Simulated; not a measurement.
# 6 HF in a periodic box: molecular dynamics, part 2 of 2

Purpose: to see how the packed molecules move, order and perhaps react. The start is relaxed first. Runs: 300 steps of 0.5 fs under a Langevin thermostat at 1500 K; 400 steps of 0.5 fs under a Nosé-Hoover thermostat at 1500 K. The molecules were packed at random to 0.977 g/cm³.

DFT PBEsol, plane waves, PAW, scalar-relativistic, no spin polarisation. The steps go on from the part before.

## (7) Frames from the trajectory

Extended XYZ, with forces in eV/Å:

```xyz
12
Lattice="5.887 0.000 0.000 0.000 5.887 0.000 0.000 0.000 5.887" Properties=species:S:1:pos:R:3:forces:R:3 pbc="T T T" time_fs=19.0 T=1335 dE=0.6483
F     0.729   -0.368    4.988   -0.800    1.123   -0.522
H     0.381    0.461    4.584    0.870   -1.260    0.313
F     2.380    1.357    6.162    0.348    0.253   -0.663
H     3.356    1.417    6.278   -0.532    0.070    0.297
F     0.130    1.552    3.418   -0.976   -0.805    1.170
H     0.562    2.115    2.793    0.852    0.751   -0.962
F     1.361    2.866    1.799   -0.333    0.272    0.004
H     1.622    2.346    1.008    0.329   -0.142    0.344
F     4.641    1.238    1.119    0.622    2.302   -0.990
H     4.472    0.379    1.378   -0.425   -2.345    0.571
F     3.220    5.205    1.806    0.511   -1.202   -2.117
H     3.201    5.623    2.598   -0.466    0.981    2.555
12
Lattice="5.887 0.000 0.000 0.000 5.887 0.000 0.000 0.000 5.887" Properties=species:S:1:pos:R:3:forces:R:3 pbc="T T T" time_fs=37.5 T=1309 dE=0.8516
F     0.810   -0.433    4.920    0.538    0.312   -1.155
H     1.098    0.059    4.121   -0.894   -0.346    1.415
F     2.427    1.521    5.924    0.757    0.156    0.545
H     3.256    1.504    6.492   -0.213   -0.449   -0.946
F     0.360    1.481    3.387   -0.166   -0.507    0.554
H     0.822    2.108    2.842    0.218    0.356   -0.662
F     1.379    2.842    1.634   -0.229    0.901    1.035
H     1.792    2.228    0.997   -0.120   -0.271   -0.824
F     4.552    1.375    1.159   -2.035    4.136    1.984
H     4.955    0.694    0.799    2.359   -3.972   -2.044
F     3.068    5.369    1.786    0.453    1.997   -0.629
H     2.895    4.545    2.097   -0.668   -2.313    0.727
12
Lattice="5.887 0.000 0.000 0.000 5.887 0.000 0.000 0.000 5.887" Properties=species:S:1:pos:R:3:forces:R:3 pbc="T T T" time_fs=56.0 T=1378 dE=1.4656
F     0.829   -0.647    4.796   -0.272    0.917   -0.603
H     0.690    0.101    4.143    0.480   -1.164    0.893
F     2.499    1.591    5.657    0.036   -0.450   -0.860
H     3.349    1.248    5.986   -0.342    0.611    0.617
F     0.425    1.337    3.470    0.467    1.787   -1.819
H     0.793    1.945    2.712   -0.220   -1.099    1.240
F     1.531    2.827    1.537   -0.358   -1.327   -1.568
H     1.788    2.322    0.597    0.073    0.974    2.544
F     4.530    1.491    1.170   -6.220    0.684    4.108
H     5.196    1.397    0.671    6.499   -0.871   -4.481
F     2.758    5.339    1.973    1.801    0.879    3.395
H     2.374    5.195    1.199   -1.943   -0.942   -3.467
12
Lattice="5.887 0.000 0.000 0.000 5.887 0.000 0.000 0.000 5.887" Properties=species:S:1:pos:R:3:forces:R:3 pbc="T T T" time_fs=75.0 T=1589 dE=1.4269
F     0.768   -0.872    4.731   -0.362    2.302   -2.143
H     0.619   -0.103    4.020   -0.016   -2.624    2.489
F     2.662    1.687    5.427    1.077    0.539    0.703
H     3.514    1.862    5.902   -1.006   -0.572   -0.528
F     0.320    1.284    3.414    2.023   -0.400    0.035
H     1.304    1.292    3.369   -1.565    0.574   -0.109
F     1.490    2.824    1.572   -0.296   -0.244   -0.656
H     1.692    2.747    0.636    0.093   -0.074    0.500
F     4.605    1.430    1.215   -3.929   -2.743   -1.873
H     5.258    1.935    1.483    3.952    2.980    1.681
F     2.436    5.321    2.041    0.653   -1.618    1.953
H     2.208    5.971    1.474   -0.625    1.882   -2.053
12
Lattice="5.887 0.000 0.000 0.000 5.887 0.000 0.000 0.000 5.887" Properties=species:S:1:pos:R:3:forces:R:3 pbc="T T T" time_fs=94.0 T=1509 dE=1.7654
F     0.618   -1.066    4.844   -1.993    1.894   -2.020
H     0.062   -0.448    4.224    2.201   -1.785    2.283
F     2.740    1.862    5.333   -1.161   -0.502   -1.806
H     3.277    2.167    5.998    1.238    0.297    1.502
F     0.185    1.436    3.464    1.069    1.167    0.493
H     0.859    2.153    3.557   -1.315   -1.561   -0.304
F     1.359    2.630    1.512   -0.014    0.364    0.111
H     1.280    3.435    1.035    0.040   -0.284   -0.010
F     4.666    1.334    1.195    0.417    0.498   -4.984
H     4.556    1.249    2.050   -0.478   -0.365    4.888
F     2.364    5.343    2.103   -1.701    0.212   -1.519
H     1.643    5.514    1.453    1.699    0.064    1.365
12
Lattice="5.887 0.000 0.000 0.000 5.887 0.000 0.000 0.000 5.887" Properties=species:S:1:pos:R:3:forces:R:3 pbc="T T T" time_fs=112.5 T=1171 dE=2.2411
F     0.370   -1.260    4.977   -2.628    0.570   -0.399
H    -0.569   -1.009    4.754    2.610   -0.584    0.611
F     2.720    1.953    5.250   -0.077    0.317   -3.653
H     2.784    1.828    6.122    0.341   -0.235    3.162
F     0.152    1.590    3.581    1.549    1.867   -1.655
H     0.698    2.226    2.997   -1.425   -2.078    1.687
F     1.405    2.612    1.393   -1.196    0.828    0.615
H     0.685    3.240    1.259    0.984   -0.753   -0.369
F     4.697    1.221    1.218    2.965    3.124   -3.163
H     4.193    0.710    1.691   -3.158   -3.307    3.246
F     2.330    5.295    2.213   -2.485    2.440   -2.039
H     1.626    5.890    1.722    2.519   -2.190    1.959
12
Lattice="5.887 0.000 0.000 0.000 5.887 0.000 0.000 0.000 5.887" Properties=species:S:1:pos:R:3:forces:R:3 pbc="T T T" time_fs=131.0 T=1459 dE=1.9081
F     0.206   -1.358    5.196   -3.209    0.290   -1.767
H    -0.688   -1.244    4.693    3.276   -0.440    1.904
F     2.644    2.062    5.103    0.447    0.032   -2.047
H     2.482    2.043    5.999    0.273   -0.209    1.838
F     0.251    1.616    3.797    1.118    0.971   -2.605
H     0.600    2.062    2.956   -1.056   -0.967    2.174
F     1.547    2.548    1.393   -0.989    0.050   -1.356
H     1.080    2.660    0.527    0.202    0.184    1.561
F     4.820    1.092    1.232    0.284    0.229   -0.217
H     4.119    0.674    1.677   -0.410   -0.363    0.259
F     2.168    5.318    2.190   -1.621    3.314    1.831
H     1.665    6.107    2.671    1.685   -3.090   -1.575
12
Lattice="5.887 0.000 0.000 0.000 5.887 0.000 0.000 0.000 5.887" Properties=species:S:1:pos:R:3:forces:R:3 pbc="T T T" time_fs=150.0 T=1444 dE=1.8894
F     0.096   -1.558    5.298    3.799    1.848    1.416
H    -0.637   -1.935    5.021   -3.925   -2.007   -1.458
F     2.516    2.145    4.860    1.033    0.232    0.376
H     2.626    2.207    5.806   -0.529   -0.015   -0.432
F     0.361    1.653    3.947    0.691    2.684   -1.375
H     0.808    2.507    3.618   -1.077   -3.017    1.223
F     1.605    2.388    1.300   -1.125    0.368    0.198
H     0.680    2.558    1.091    1.149   -0.340   -0.041
F     4.789    0.996    1.433    3.795    2.719   -1.192
H     4.099    0.508    1.627   -3.985   -2.669    1.198
F     2.036    5.424    2.205   -0.430   -0.170    0.541
H     1.353    5.444    2.868    0.605    0.368   -0.454
```

On run 1: Against a set 1500 K the second half averages 1371 K with a spread of 214 K (in equilibrium 12 atoms would scatter by about 354 K, over a far longer run). Over the second half H atoms stand 1.1 Å (root mean square) from where they began, and the farthest move is 2.5 Å.

## (8) Run 2

400 steps of 0.5 fs under a Nosé-Hoover thermostat at 1500 K, starting from the last frame of an earlier run, with new velocities.

Contents of input.yaml:

```yaml
crystal:
  lattice:
    - [5.886765, 0.0, 0.0]
    - [0.0, 5.886765, 0.0]
    - [0.0, 0.0, 5.886765]
  atoms:
    - { symbol: F, position: [0.01630479, -0.26460378, 0.8999393] }
    - { symbol: H, position: [-0.10816896, -0.32871274, 0.85293913] }
    - { symbol: F, position: [0.4274238, 0.36443203, 0.82565722] }
    - { symbol: H, position: [0.44601578, 0.37484686, 0.98620498] }
    - { symbol: F, position: [0.06129463, 0.28081196, 0.67047959] }
    - { symbol: H, position: [0.13719386, 0.42589451, 0.61457386] }
    - { symbol: F, position: [0.27261814, 0.40571149, 0.22078151] }
    - { symbol: H, position: [0.11543882, 0.43452225, 0.18526788] }
    - { symbol: F, position: [0.81344373, 0.16921603, 0.24334173] }
    - { symbol: H, position: [0.69632383, 0.08625721, 0.27629502] }
    - { symbol: F, position: [0.34586136, 0.9214049, 0.3745808] }
    - { symbol: H, position: [0.22983035, 0.92482263, 0.48720169] }
basis:
  ecutwfc: 420.0
kpoints:
  mp_grid: { grid: [1, 1, 1] }
hamiltonian:
  xc: pbesol
scf:
  occupations: { method: fermi_dirac, width: 0.02 }
  lower_state_search: "off"
md:
  timestep: 0.5
  n_steps: 400
  ensemble: nvt_nose_hoover
  temperature: 1500.0
  initial_velocities: maxwell_boltzmann
  seed: 225497
  nose_hoover: { tau: 200.0, chain_length: 3 }
```

Run with:

```
$ dft run input.yaml --threads 1 --pin off --max-ram 3072MiB --backend cpu --events-out ev --progress --plain --runs-dir out
```

Output (excerpt; [...] marks lines left out):

```text
Warning: md: disabling space-group detection — thermal motion breaks the input geometry's symmetry, so no spatial operation reduces the k-mesh or symmetrises the density; time reversal is kept, so that k and −k are solved as one point where they differ and the mesh holds both, and exact [...]
Warning: RAYON_NUM_THREADS=1 ignored (pool sized by the plan → 1); use --threads N
[...]
Pseudopotentials: kind: paw
Pseudopotential: F, paw, valence charge 7, recommended cutoff 420 eV (normal), F.paw
Pseudopotential: H, paw, valence charge 1, recommended cutoff 420 eV (normal), H.paw
[...]
md step     6: t =     3.00 fs  T =  1394.0 K  F+E_penalty+E_count = -4896.26451338 eV  E_kin = 1.982026 eV  conserved = -4894.28248072 eV  (5 SCF iters)
[...]
md step     9: t =     4.50 fs  T =  1407.1 K  F+E_penalty+E_count = -4896.28349854 eV  E_kin = 2.000750 eV  conserved = -4894.28275182 eV  (5 SCF iters)
md step    10: t =     5.00 fs  T =  1439.1 K  F+E_penalty+E_count = -4896.32636602 eV  E_kin = 2.046188 eV  conserved = -4894.28018816 eV  (8 SCF iters)
md step    11: t =     5.50 fs  T =  1520.6 K  F+E_penalty+E_count = -4896.44494910 eV  E_kin = 2.162086 eV  conserved = -4894.28288151 eV  (5 SCF iters)
```

## (9) The log goes on: dynamics from the last frame of the run before

The log, continued (excerpt; [...] marks lines left out):

```text
md step    12: t =     6.00 fs  T =  1623.6 K  F+E_penalty+E_count = -4896.59930501 eV  E_kin = 2.308480 eV  conserved = -4894.29085076 eV  (5 SCF iters)
[...]
md step    26: t =    13.00 fs  T =  1232.4 K  F+E_penalty+E_count = -4896.03671681 eV  E_kin = 1.752366 eV  conserved = -4894.28452155 eV  (6 SCF iters)
[...]
  atom   4  H     -2.53406059     3.49392263     0.13602572
  atom   5  F     -0.31701202    -0.69877717    -3.46777749
  atom   6  H      0.72199553     1.06679736     3.47286557
  atom   7  F      2.94233847    -0.62406419    -0.95044737
  atom   8  H     -3.00320142     0.60176383     0.83315940
[...]
--- MD trajectory: 400 steps, t = 0.0 → 200.0 fs ---
  final state: T = 1526.9 K   F+E_penalty+E_count = -4896.38498552 eV   E_kin = 2.171001 eV
  conserved energy: peak-to-peak 2.782e-2 eV (2.318e-3 eV/atom) over 200.0 fs
```

Run time: 3.8 min. Hardware: 1 thread of Arm Neoverse V2, shared host; peak memory 0.29 GiB.

## (10) What the atoms did

The trajectory, every 29 steps (energies from step 0); msd is the mean square displacement from the start, the centre of mass held:

| time (fs) | T (K) | potential energy change (meV/atom) | conserved energy change (meV/atom) | msd H (Å²) | msd F (Å²) |
| --- | --- | --- | --- | --- | --- |
| 0.0 | 1500 | 0.0 | 0.00 | 0.000 | 0.000 |
| 14.5 | 1443 | 6.8 | -0.05 | 0.358 | 0.030 |
| 29.0 | 1467 | 4.4 | 0.35 | 0.746 | 0.128 |
| 43.5 | 1623 | -14.2 | 0.15 | 0.805 | 0.300 |
| 58.0 | 1535 | -4.0 | -0.09 | 1.261 | 0.536 |
| 72.5 | 962 | 65.1 | 0.97 | 1.624 | 0.731 |
| 87.0 | 1614 | -12.8 | -0.09 | 1.829 | 0.769 |
| 101.5 | 1751 | -28.6 | -0.35 | 1.577 | 0.799 |
| 116.0 | 1600 | -10.2 | -0.33 | 1.195 | 0.863 |
| 130.5 | 1545 | -2.9 | 0.04 | 1.911 | 0.913 |
| 145.0 | 1382 | 18.1 | 0.89 | 2.417 | 0.993 |
| 159.5 | 1650 | -13.6 | 0.27 | 2.777 | 1.121 |
| 174.0 | 1745 | -24.2 | 0.21 | 2.991 | 1.307 |
| 188.5 | 1597 | -6.7 | -0.35 | 2.250 | 1.565 |
| 200.0 | 1527 | 2.9 | 0.51 | 2.034 | 1.755 |

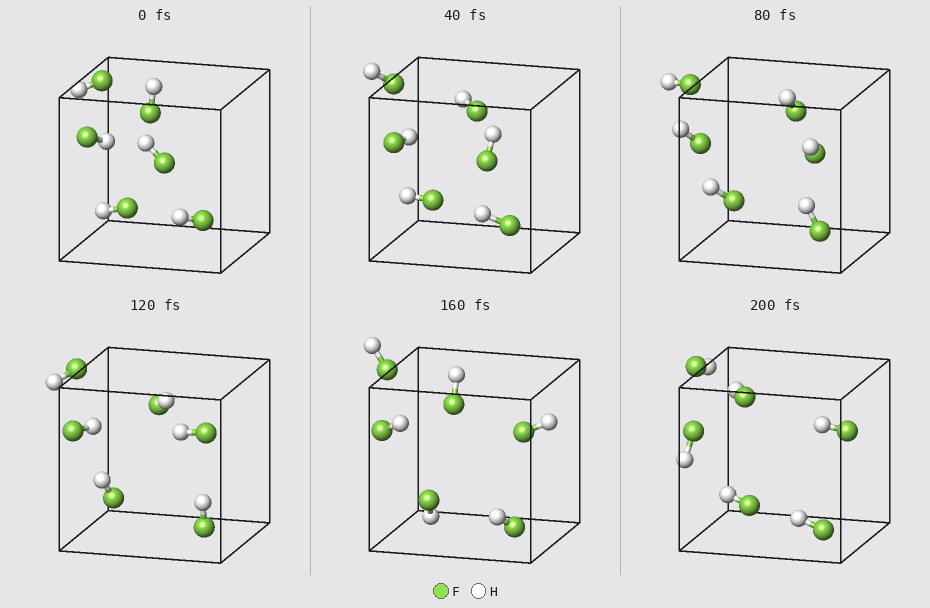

Six frames of the run, seen slightly off an axis. Each atom of the cell is drawn once. Atoms are followed across the cell's faces. Sticks are the contacts of the first frame, kept unless stretched by 40 %.

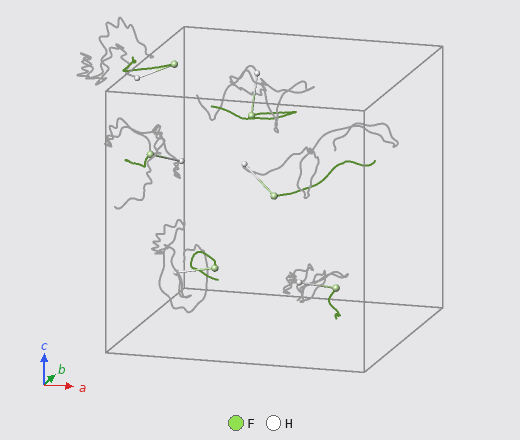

The track of every atom over the whole run, drawn from its starting place (pale balls).

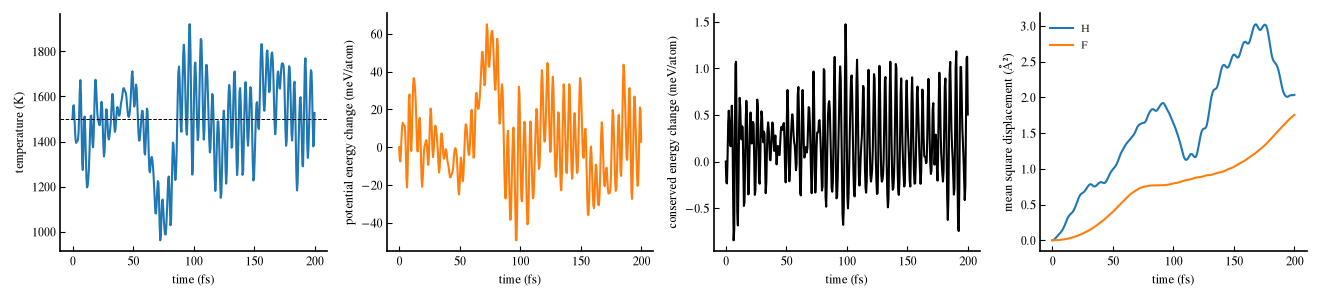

Traces against time; each panel has its own scale. The dashed line is the set temperature.

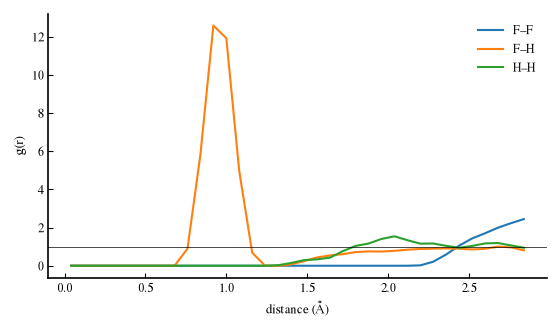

Pair distribution functions over the second half of the run, in bins of 0.08 Å, lightly smoothed, out to 2.9 Å.

First peaks of g(r) (not always the tallest), and, where a minimum follows, the mean number of second-named atoms round a first-named one up to the next minimum:

| pair | peak (Å) | height | minimum (Å) | neighbours |
| --- | --- | --- | --- | --- |
| F–H | 0.92 | 12.6 | 1.24 | 1.0 |
| H–H | 2.04 | 1.5 | - | - |

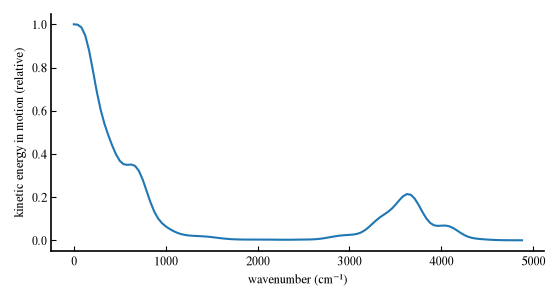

Power spectrum of the mass-weighted velocities; a run of 200 fs resolves no finer than about 330 cm⁻¹.

## (11) Positions and forces

Positions (Å) and forces (eV/Å):

```xyz
12
Lattice="5.887 0.000 0.000 0.000 5.887 0.000 0.000 0.000 5.887" Properties=species:S:1:pos:R:3:forces:R:3 pbc="T T T" time_fs=25.0 T=1471 dE=0.0425
F    -0.246   -1.815    5.260    1.941    1.266   -1.342
H    -0.871   -2.224    5.748   -1.922   -1.304    1.308
F     2.886    2.115    4.948    4.451   -1.738   -2.685
H     2.190    2.413    5.358   -4.424    1.834    2.705
F     0.263    1.685    3.836    0.618    0.128   -0.717
H     0.773    2.302    3.315   -0.393    0.022    0.557
F     1.603    2.306    1.509   -2.736   -2.499    0.463
H     0.879    1.552    1.561    1.721    2.776   -0.951
F     4.706    1.014    1.308    1.593    0.444   -0.673
H     3.890    0.811    1.671   -1.412   -0.520    0.665
F     2.211    5.741    2.176   -0.716    1.237    0.475
H     1.660    6.489    2.487    1.279   -1.645    0.195
12
Lattice="5.887 0.000 0.000 0.000 5.887 0.000 0.000 0.000 5.887" Properties=species:S:1:pos:R:3:forces:R:3 pbc="T T T" time_fs=50.0 T=1671 dE=-0.2395
F    -0.580   -2.088    5.252   -1.348   -2.647    0.607
H    -1.164   -2.905    5.489    1.071    2.237   -0.580
F     3.299    2.137    4.990    1.506   -1.033   -0.664
H     2.650    2.691    5.297   -1.619    1.033    0.805
F     0.218    1.708    3.660    0.450   -2.345   -1.206
H    -0.005    2.368    4.223   -0.676    2.416    1.692
F     1.399    2.197    1.675    0.534    0.942   -1.032
H     0.484    2.021    1.635   -0.542   -0.288    0.232
F     4.631    1.046    1.193   -2.145   -1.259    0.226
H     3.726    0.557    1.386    2.313    1.546   -0.026
F     2.466    6.077    2.210    0.873   -0.889    2.048
H     2.670    6.019    3.175   -0.416    0.287   -2.101
12
Lattice="5.887 0.000 0.000 0.000 5.887 0.000 0.000 0.000 5.887" Properties=species:S:1:pos:R:3:forces:R:3 pbc="T T T" time_fs=75.0 T=1102 dE=0.5714
F    -0.817   -2.365    5.276   -0.718    2.357    0.022
H    -1.778   -2.176    5.184    2.209   -0.800    0.386
F     3.516    2.134    5.010   -3.170   -3.037    1.476
H     3.057    1.573    5.730    1.449    1.881   -2.026
F     0.116    1.771    3.658   -0.744   -1.149    0.617
H    -0.486    1.245    4.187    0.537    0.914   -0.266
F     1.163    2.294    1.594    3.219    2.248   -2.221
H     0.520    1.817    1.966   -2.734   -1.888    1.630
F     4.621    1.090    1.046    2.538    0.626   -3.052
H     4.143    0.944    1.781   -2.128   -0.707    2.889
F     2.829    6.251    2.365   -0.176   -0.848    1.005
H     2.998    5.527    2.957   -0.280    0.402   -0.460
12
Lattice="5.887 0.000 0.000 0.000 5.887 0.000 0.000 0.000 5.887" Properties=species:S:1:pos:R:3:forces:R:3 pbc="T T T" time_fs=100.0 T=1451 dE=0.0884
F    -0.746   -2.196    5.362    4.166    1.276   -0.914
H    -1.546   -2.506    5.515   -4.394   -1.007    0.712
F     3.244    1.773    4.969   -1.951    0.486   -2.264
H     3.842    1.871    5.637    1.679   -0.998    2.542
F    -0.041    1.663    3.712   -1.339    1.590    2.875
H    -0.468    2.129    4.580    1.992   -1.280   -3.359
F     1.040    2.468    1.334    0.026    0.132    2.272
H     0.828    2.385    2.306    0.106   -0.114   -1.921
F     4.759    1.130    0.895   -1.856   -0.656    0.843
H     3.967    0.780    1.434    1.868    0.953   -0.437
F     3.122    6.268    2.681    0.368    0.359   -0.304
H     2.775    5.543    2.222   -0.665   -0.740   -0.044
12
Lattice="5.887 0.000 0.000 0.000 5.887 0.000 0.000 0.000 5.887" Properties=species:S:1:pos:R:3:forces:R:3 pbc="T T T" time_fs=125.0 T=1537 dE=-0.0296
F    -0.693   -1.976    5.420   -0.166   -0.108   -0.508
H    -1.209   -2.693    5.090   -0.139    0.032    0.334
F     2.967    1.474    4.997    0.733   -1.186    0.290
H     3.531    0.694    5.184   -0.948    1.549   -0.208
F    -0.164    1.645    3.773    1.070    1.321   -0.254
H     0.375    2.438    3.949   -0.817   -1.139    0.030
F     1.033    2.709    1.166   -0.963   -2.026    2.015
H     0.574    2.003    1.721    1.393    2.250   -1.875
F     4.792    1.109    0.793    0.680   -0.095    1.152
H     5.008    1.043    1.728   -1.026   -0.297   -0.869
F     3.364    6.154    2.858    1.641   -1.287   -0.652
H     2.583    6.578    3.026   -1.458    0.988    0.545
12
Lattice="5.887 0.000 0.000 0.000 5.887 0.000 0.000 0.000 5.887" Properties=species:S:1:pos:R:3:forces:R:3 pbc="T T T" time_fs=150.0 T=1242 dE=0.4155
F    -0.713   -1.817    5.347   -2.636   -2.329    2.663
H    -1.357   -2.359    5.996    2.634    2.154   -2.644
F     2.693    1.210    5.031    1.288   -1.018    2.964
H     3.192    0.837    5.857   -1.625    1.536   -3.210
F    -0.199    1.733    3.760   -3.688   -0.670   -3.656
H     0.407    1.847    4.364    3.578    0.359    3.338
F     1.090    2.887    1.092   -0.168   -0.204   -1.465
H     0.832    2.830    0.158    0.355    0.502    1.739
F     4.857    1.036    0.820    1.193    1.112   -1.454
H     4.165    0.606    1.218   -1.218   -1.340    2.238
F     3.544    6.045    2.945    0.330    0.105   -0.702
H     4.123    6.685    3.343   -0.043   -0.206    0.192
12
Lattice="5.887 0.000 0.000 0.000 5.887 0.000 0.000 0.000 5.887" Properties=species:S:1:pos:R:3:forces:R:3 pbc="T T T" time_fs=175.0 T=1676 dE=-0.1965
F    -0.784   -1.726    5.318   -1.234    3.324    2.370
H    -1.100   -0.919    5.936    1.145   -2.561   -2.188
F     2.392    0.988    5.210    0.069   -0.508   -0.299
H     1.891    1.751    5.038   -0.163    0.699    0.428
F    -0.233    1.752    3.747   -1.327    0.865    0.255
H     0.451    1.156    3.673    1.443   -1.150   -0.193
F     1.215    3.069    0.937    0.825   -1.754   -0.172
H     0.933    3.913    1.107   -0.666    1.585    0.086
F     4.823    0.892    0.867    0.041   -0.487    1.400
H     4.593    0.790    1.860   -0.043   -0.178   -2.253
F     3.876    5.975    2.897    1.029    1.170    2.321
H     4.305    6.459    3.689   -1.119   -1.005   -1.755
12
Lattice="5.887 0.000 0.000 0.000 5.887 0.000 0.000 0.000 5.887" Properties=species:S:1:pos:R:3:forces:R:3 pbc="T T T" time_fs=200.0 T=1527 dE=0.0352
F    -0.877   -1.472    5.359   -0.931   -4.564    0.928
H    -0.697   -0.644    5.157    0.936    4.388   -0.917
F     1.973    0.876    5.344    2.701   -3.542   -0.125
H     1.446    1.574    5.383   -2.534    3.494    0.136
F    -0.140    1.681    3.755   -0.317   -0.699   -3.468
H    -0.362    1.350    2.792    0.722    1.067    3.473
F     1.407    3.293    0.797    2.942   -0.624   -0.950
H     0.581    3.415    1.098   -3.003    0.602    0.833
F     4.887    0.715    0.810   -0.560    0.544    0.288
H     3.997    0.689    1.166    0.867   -0.101   -0.430
F     4.186    5.915    3.040    1.163   -0.029   -0.583
H     3.340    5.687    3.261   -1.986   -0.536    0.815
```

Reading of run 2. Against a set 1500 K the second half averages 1530 K with a spread of 163 K (in equilibrium 12 atoms would scatter by about 369 K, over a far longer run). The conserved energy strays from its start by at most 1.47 meV/atom, 0.8 % of the mean kinetic energy, which is good for a step of 0.5 fs. Over the second half H atoms stand 1.5 Å (root mean square) from where they began, and the farthest move is 3.4 Å.

## (12) Results

The summary covers parts 1 to 2.

| quantity | value |
| --- | --- |
| relaxation of the start | 13 moves, 2.196 eV lower |
| run 1: length | 300 steps of 0.5 fs |
| run 1: temperature, first and last step | 1375 and 1444 K |
| run 1: temperature, second half | mean 1371 K, from 798 to 1803 K |
| run 1: potential energy, second half | +166 meV/atom from this run's first step |
| run 1: mean square displacement, second half | H 1.3, F 0.666 Å² |
| run 2: length | 400 steps of 0.5 fs |
| run 2: temperature, first and last step | 1500 and 1527 K |
| run 2: temperature, second half | mean 1530 K, from 1150 to 1855 K |
| run 2: potential energy, second half | +0 meV/atom from this run's first step |
| run 2: largest change of the conserved energy | 1.47 meV/atom |
| run 2: mean square displacement, second half | H 2.2, F 1.1 Å² |

**Reading.** Mean temperatures of the second halves: 1371 K, 1530 K. In the last run: over the second half H atoms stand 1.5 Å (root mean square) from where they began, and the farthest move is 3.4 Å. 200 fs on 12 atoms is far too short and small for converged averages. The nuclei move classically, without zero-point motion, which matters most for hydrogen.
